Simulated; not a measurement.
# The network of 85GeO₂–15Li₂O (mol %) glass

An 85GeO₂–15Li₂O (mol %) glass at 3.53 g/cm³. 78 atoms were melted at 4000 K with the pair potential of Pedone and co-workers (2006) and cooled to 300 K at 1000 K/ps. After that the atoms were relaxed with LDA in the fixed cell. At this density LDA finds a pressure of −4.4 GPa: the cell would rather shrink.

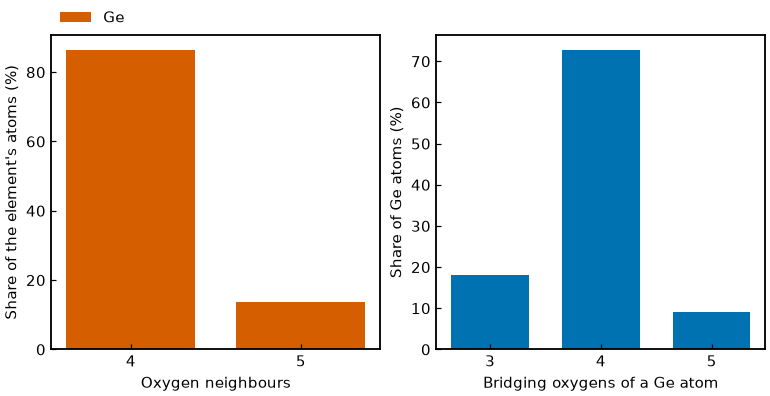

Of the 22 Ge atoms 19 have four oxygen neighbours and 3 have five. Bonds to Li aren't counted here. An oxygen bridges where it is bound to two or more Ge atoms: 43 of the 48 oxygens do, 5 hang on one such atom. On average a Ge atom has 3.91 bridging oxygens. Neighbouring units (each a Ge atom with its oxygens) share one corner each, never an edge.

Values given without a source come from calculations.

Run time: 5.5 min on 4 threads of Arm Neoverse V1, shared host (relaxation of atoms, LDA, Li4Ge11O24, 78 atoms, k-mesh 1×1×1, cutoff 420 eV).
